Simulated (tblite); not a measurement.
# Run report: PF3, geometry relaxation

System: PF3 (phosphorus trifluoride), SMILES FP(F)F.
Method: GFN2-xTB geometry optimisation, gas phase (tblite 0.8.0).

It belongs to a series of runs on one base structure; here: PH2 replaced by F.

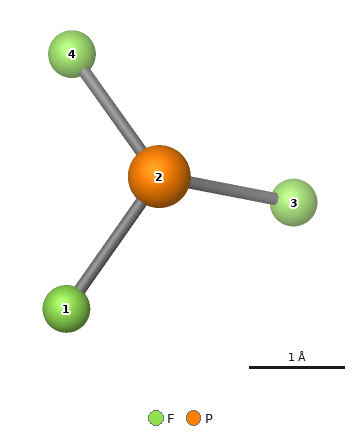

**Figure 1.** The input geometry (ball-and-stick view, seen at a tilt; atoms are numbered from 1 in the order of the input).

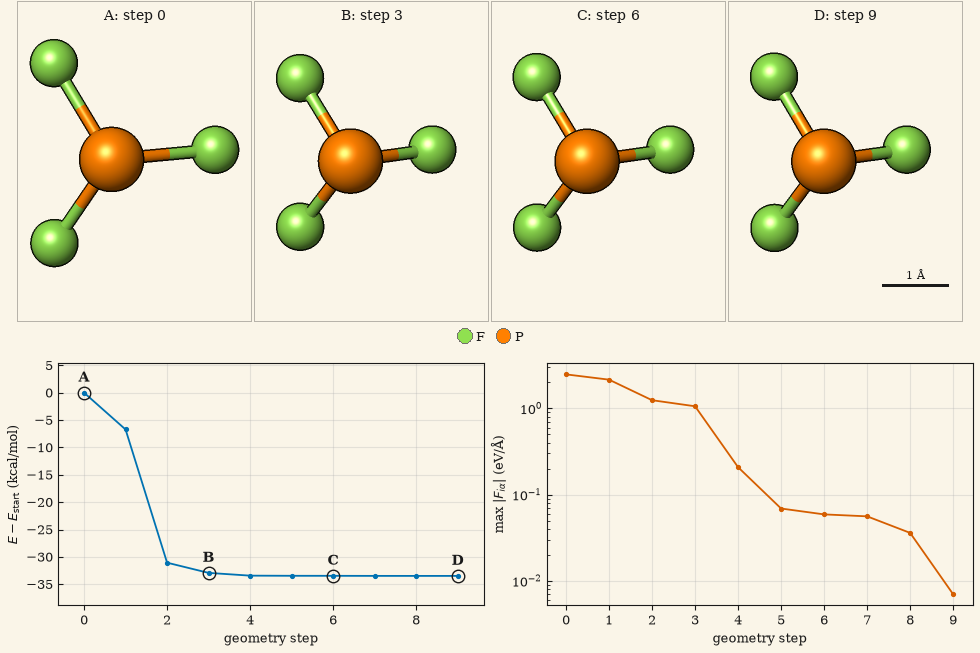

**Figure 2.** Frames of the relaxation (ball-and-stick view, seen at a tilt) above the curves, on which the letters mark them (steps are counted from 0).

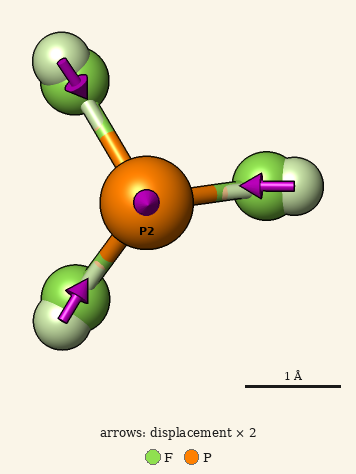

**Figure 3.** Start (faint) and end (solid) with the displacements as pink arrows, magnified 2 times (ball-and-stick view, seen at a tilt). The two geometries are laid on each other by the best rigid fit. The largest move after the best rigid fit is that of F3, 0.30 Å. Largest moves by element: F 0.30 Å, P 0.21 Å. Distances before and after: P2–F3 1.734 → 1.598 Å, P2–F4 1.723 → 1.598 Å, F1–P2 1.702 → 1.598 Å. Among the angles that change: F1–P2–F3 110.6° → 93.9°, F3–P2–F4 109.4° → 93.9°, F1–P2–F4 108.3° → 94.0°. Over 9 geometry steps the energy falls by 33.5 kcal/mol. The largest force component goes from 2.5 to 0.007 eV/Å. (Atoms are counted from 1 in the order of the input.)

The input that produced these results follows, with the program's output.

## Input
```
{"job": {"kind": "relax", "xc": "GFN2-xTB", "basis": "xTB"}, "charge": 0, "multiplicity": 1}
F     -1.013200    -1.248200    -0.149600
P      0.002300    -0.008900     0.425100
F      1.623600    -0.236300    -0.146200
F     -0.602500     1.498200    -0.152200
```

The first line tells a small driver script what to run in tblite; the rest is the geometry in Å.

Command:
```bash
OMP_NUM_THREADS=1 python <driver script> task.json out
```

## Log
```
step      E/eV     max force
  0    -456.90783    2.491
  1    -457.19933    2.259
  2    -458.25472    1.383
  3    -458.33560    1.111
  4    -458.35743    0.250
  5    -458.35861    0.079
  6    -458.35883    0.064
  7    -458.35938    0.056
  8    -458.35950    0.037
  9    -458.35953    0.008
```

## Trajectory as extended XYZ (Å, eV, eV/Å), 10 frames, from step=0 to step=9
```
4
Properties=species:S:1:pos:R:3:forces:R:3 step=0 energy=-456.90783
F    -1.0132   -1.2482   -0.1496    1.2450   1.5020  -0.8940
P     0.0023   -0.0089    0.4251    0.1070   0.2220   2.4790
F     1.6236   -0.2363   -0.1462   -2.1370   0.2730  -0.8150
F    -0.6025    1.4982   -0.1522    0.7850  -1.9970  -0.7690
4
Properties=species:S:1:pos:R:3:forces:R:3 step=1 energy=-457.19933
F    -0.9954   -1.2268   -0.1623    1.2840   1.5420  -0.6710
P     0.0039   -0.0058    0.4605    0.0720   0.1430   1.8800
F     1.5931   -0.2324   -0.1579   -2.1530   0.2900  -0.6210
F    -0.5913    1.4697   -0.1632    0.7970  -1.9750  -0.5880
4
Properties=species:S:1:pos:R:3:forces:R:3 step=2 energy=-458.25472
F    -0.8825   -1.0911   -0.2245    0.8490   0.9510   0.5370
P     0.0107    0.0079    0.6343   -0.1360  -0.2870  -1.2440
F     1.4032   -0.2070   -0.2152   -1.1540   0.1960   0.3800
F    -0.5211    1.2950   -0.2175    0.4400  -0.8600   0.3270
4
Properties=species:S:1:pos:R:3:forces:R:3 step=3 energy=-458.33560
F    -0.8368   -1.0375   -0.2342    0.1720   0.0860   0.4950
P     0.0105    0.0073    0.6658   -0.1580  -0.2990  -1.0580
F     1.3308   -0.1967   -0.2261   -0.0400   0.0220   0.3080
F    -0.4942    1.2316   -0.2284    0.0260   0.1910   0.2550
4
Properties=species:S:1:pos:R:3:forces:R:3 step=4 energy=-458.35743
F    -0.8432   -1.0466   -0.2239    0.1150   0.0300   0.1280
P     0.0081    0.0028    0.6410   -0.0750  -0.1160  -0.2080
F     1.3445   -0.1984   -0.2184   -0.0920   0.0180   0.0460
F    -0.4991    1.2469   -0.2215    0.0530   0.0690   0.0350
4
Properties=species:S:1:pos:R:3:forces:R:3 step=5 energy=-458.35861
F    -0.8416   -1.0465   -0.2213    0.0330  -0.0600   0.0030
P     0.0067    0.0006    0.6363   -0.0340  -0.0120   0.0300
F     1.3436   -0.1982   -0.2173   -0.0360   0.0030  -0.0240
F    -0.4985    1.2489   -0.2206    0.0380   0.0690  -0.0090
4
Properties=species:S:1:pos:R:3:forces:R:3 step=6 energy=-458.35883
F    -0.8410   -1.0476   -0.2209    0.0240  -0.0590  -0.0080
P     0.0060    0.0002    0.6361   -0.0240   0.0120   0.0310
F     1.3431   -0.1981   -0.2175   -0.0380   0.0020  -0.0210
F    -0.4979    1.2503   -0.2206    0.0380   0.0450  -0.0020
4
Properties=species:S:1:pos:R:3:forces:R:3 step=7 energy=-458.35938
F    -0.8380   -1.0520   -0.2201   -0.0040  -0.0380  -0.0220
P     0.0033   -0.0004    0.6364    0.0050   0.0560   0.0040
F     1.3395   -0.1978   -0.2187   -0.0250  -0.0010  -0.0030
F    -0.4945    1.2550   -0.2205    0.0240  -0.0180   0.0200
4
Properties=species:S:1:pos:R:3:forces:R:3 step=8 energy=-458.35950
F    -0.8369   -1.0539   -0.2202   -0.0060  -0.0170  -0.0120
P     0.0024    0.0003    0.6368    0.0060   0.0360  -0.0050
F     1.3376   -0.1977   -0.2192   -0.0110  -0.0010   0.0020
F    -0.4929    1.2561   -0.2202    0.0110  -0.0180   0.0150
4
Properties=species:S:1:pos:R:3:forces:R:3 step=9 energy=-458.35953
F    -0.8365   -1.0548   -0.2204   -0.0020  -0.0010  -0.0020
P     0.0022    0.0010    0.6368    0.0020   0.0070  -0.0030
F     1.3367   -0.1976   -0.2194   -0.0010   0.0000   0.0010
F    -0.4921    1.2562   -0.2200    0.0010  -0.0050   0.0030
```

## Key numbers

| quantity | value |
| --- | --- |
| outcome | converged |
| total energy | −458.3595 eV |
| hardware | 1 CPU thread, shared host |
| peak memory | 0.18 GiB |

Time and hardware: the GFN2-xTB geometry optimisation behind this (4 atoms in its input) needed 0.02 s on one thread of Arm Neoverse V1. The machine was shared with other jobs.
